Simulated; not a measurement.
**C16H11NS (charge −1): single-point calculation**

The run: single-point calculation of C16H11NS, charge −1, multiplicity 2. Method and program: BCCD/STO-6G, UHF, sfX2C.

The geometry is that of the parent species in another charge or spin state. The geometry comes from this level: GFN2-xTB.

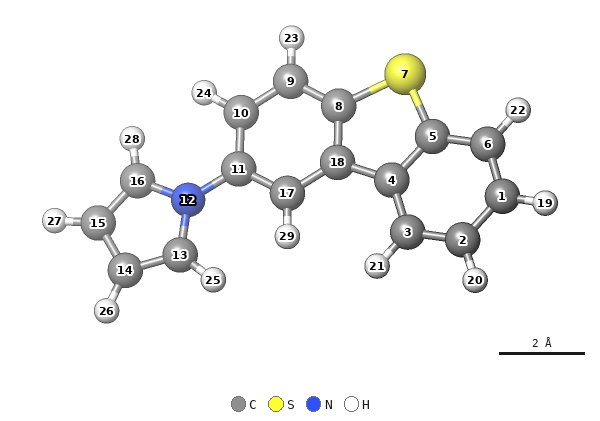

**Figure 1.** The structure as given in the input (ball-and-stick view, seen at a tilt; atoms are numbered from 1 in the order of the input). Bond lengths as drawn: C–C 1.36 to 1.44 Å, C–H 1.07 to 1.08 Å, C–N 1.37 to 1.40 Å and C–S 1.75 Å.

### Key numbers

- outcome: converged
- total energy: −1061.197829 hartree
- SCF energy: −1060.057849 hartree
- MP2 energy: −1060.952272 hartree
- correlation energy: −1.139980 hartree
- basis functions: 105
- T1 diagnostic: 0.056
- ⟨S²⟩: 2.005
- SCF solution under orbital rotations: stable
- hardware: 8 threads of Arm Neoverse V1, 24 GiB of memory available, shared host
- wall time: 1.9 min (CPU time 14 min)
- peak memory: 1.6 GiB

### Remarks

Settings chosen away from the usual ones: partner set to anion (from base). ⟨S²⟩ is 2.01 against 0.75 for a pure state: the solution is spin-contaminated.

### Input file
```yaml
basis:
  gaussian: {orbitals: STO-6G.json, fitting: {mean_field: def2-universal-jfit.json}}
crystal:
  periodic: [false, false, false]
  atoms:
    - symbol: C
      position_ang: [-4.893480, 0.759600, -0.000000]
    - symbol: C
      position_ang: [-3.925230, 1.759290, -0.000000]
    - symbol: C
      position_ang: [-2.582830, 1.441090, 0.000000]
    - symbol: C
      position_ang: [-2.191880, 0.105180, 0.000000]
    - symbol: C
      position_ang: [-3.183160, -0.891050, 0.000000]
    - symbol: C
      position_ang: [-4.531320, -0.573390, 0.000000]
    - symbol: S
      position_ang: [-2.515590, -2.509050, 0.000000]
    - symbol: C
      position_ang: [-0.892340, -1.860930, 0.000000]
    - symbol: C
      position_ang: [0.284430, -2.589610, -0.000000]
    - symbol: C
      position_ang: [1.488230, -1.918160, -0.000000]
    - symbol: C
      position_ang: [1.547170, -0.516100, 0.000000]
    - symbol: N
      position_ang: [2.781060, 0.142130, 0.000000]
    - symbol: C
      position_ang: [2.973920, 1.499240, 0.000000]
    - symbol: C
      position_ang: [4.310950, 1.761930, -0.000000]
    - symbol: C
      position_ang: [4.977130, 0.517490, -0.000000]
    - symbol: C
      position_ang: [4.017390, -0.449810, 0.000000]
    - symbol: C
      position_ang: [0.356560, 0.203250, 0.000000]
    - symbol: C
      position_ang: [-0.865220, -0.457240, 0.000000]
    - symbol: H
      position_ang: [-5.939200, 1.027690, -0.000000]
    - symbol: H
      position_ang: [-4.230370, 2.794940, -0.000000]
    - symbol: H
      position_ang: [-1.835720, 2.220330, 0.000000]
    - symbol: H
      position_ang: [-5.275290, -1.354770, -0.000000]
    - symbol: H
      position_ang: [0.259460, -3.668010, -0.000000]
    - symbol: H
      position_ang: [2.394230, -2.499990, -0.000000]
    - symbol: H
      position_ang: [2.162270, 2.196490, 0.000000]
    - symbol: H
      position_ang: [4.767280, 2.731980, -0.000000]
    - symbol: H
      position_ang: [6.037360, 0.359060, -0.000000]
    - symbol: H
      position_ang: [4.148460, -1.511720, -0.000000]
    - symbol: H
      position_ang: [0.355720, 1.280110, 0.000000]
total_charge: -1
magnetization: {spin_polarized: true, initial_magnetization: 1}
hamiltonian: {pseudopotentials: {relativity: scalar}}
correlation: {method: bccd, frozen_orbitals: {C: 1, H: 0, "N": 1, S: 5}}
```

Launched with:
```bash
dft run input.yaml --threads 8 --pin off --max-ram 17400MiB --events-out events.jsonl --progress --plain --runs-dir runs
```

### Log
```
Functional definition: HF
  name "HF"
  exchange = exact_x
  correlation = 0
1005 factors; integrals over basis functions are off by at most 5.0e0 eV
mean field evaluation 1: about -28840.2596 eV, gradient 2.4e1 eV
mean field evaluation 2: about -28844.0214 eV, gradient 1.1e1 eV
mean field evaluation 4: about -28844.8932 eV, gradient 1.8e0 eV
mean field evaluation 8: about -28845.4773 eV, gradient 1.0e0 eV
mean field evaluation 16: about -28845.6158 eV, gradient 5.1e-2 eV
mean field evaluation 32: about -28838.0930 eV, gradient 2.5e1 eV
mean field evaluation 64: about -28845.6136 eV, gradient 1.6e-1 eV
mean field evaluation 96: about -28845.6159 eV, gradient 4.8e-2 eV
mean field evaluation 128: about -28845.5569 eV, gradient 1.0e0 eV
mean field evaluation 160: about -28843.5605 eV, gradient 2.9e0 eV
mean field evaluation 192: about -28844.3416 eV, gradient 1.8e-1 eV
mean field evaluation 224: about -28841.4425 eV, gradient 6.2e0 eV
mean field evaluation 256: about -28845.6436 eV, gradient 3.0e-6 eV
mean field -28845.64569354 eV, -1060.0579269567 hartree, gradient 2.5e-6 eV, S^2 2.008642; 12 other end points of the search recorded, 0 dependent functions left out
determinant -28845.64569354 eV, -1060.0579269567 hartree, with singles and doubles -28876.54968407 eV, -1061.1936276613 hartree
determinant -28845.64357235 eV, -1060.0578490044 hartree, with singles and doubles -28876.55095095 eV, -1061.1936742182 hartree
determinant -28845.12060982 eV, -1060.0386304859 hartree, with singles and doubles -28875.69305318 eV, -1061.1621470567 hartree
determinant -28844.33483199 eV, -1060.0097536833 hartree, with singles and doubles -28875.98944856 eV, -1061.1730393858 hartree
determinant -28845.64569354 eV, -1060.0579269567 hartree, with singles and doubles -28876.56975349 eV, -1061.1943651989 hartree
determinant -28845.64357235 eV, -1060.0578490044 hartree, with singles and doubles -28876.57030240 eV, -1061.1943853708 hartree
22 core orbitals not correlated: weight in the atoms' cores, before any rotation towards them, 0.999 or more for the frozen orbitals, at most 0.000 for the correlated occupied ones
reference -28845.64357235 eV, -1060.0578490044 hartree; 44, 43 occupied and 39, 40 virtual orbitals, 1005 factors
second order -24.33849115 eV of doubles, -0.00000000 eV of singles
cycle   1  -31.04959431 eV  change   -1.2e-1 eV  update   6.4e-2
cycle   2  -31.05250123 eV  change   -2.9e-3 eV  update   3.3e-2
cycle   3  -31.01565243 eV  change    3.7e-2 eV  update   2.3e-2
cycle   4  -31.01160929 eV  change    4.0e-3 eV  update   1.1e-2
cycle   5  -31.01383862 eV  change   -2.2e-3 eV  update   4.7e-3
cycle   6  -31.01759360 eV  change   -3.8e-3 eV  update   2.3e-3
cycle   7  -31.02121851 eV  change   -3.6e-3 eV  update   1.5e-3
cycle   8  -31.02209395 eV  change   -8.8e-4 eV  update   1.1e-3
cycle   9  -31.02081766 eV  change    1.3e-3 eV  update   8.1e-4
cycle  10  -31.02028917 eV  change    5.3e-4 eV  update   5.5e-4
cycle  11  -31.02066266 eV  change   -3.7e-4 eV  update   3.4e-4
cycle  12  -31.02055900 eV  change    1.0e-4 eV  update   2.5e-4
cycle  13  -31.02054590 eV  change    1.3e-5 eV  update   1.8e-4
cycle  14  -31.02048845 eV  change    5.7e-5 eV  update   1.5e-4
cycle  15  -31.02042684 eV  change    6.2e-5 eV  update   1.1e-4
cycle  16  -31.02044241 eV  change   -1.6e-5 eV  update   7.8e-5
Total energy: -28876.66401476 eV, -1061.1978292364 hartree
Relativity: scalar
```
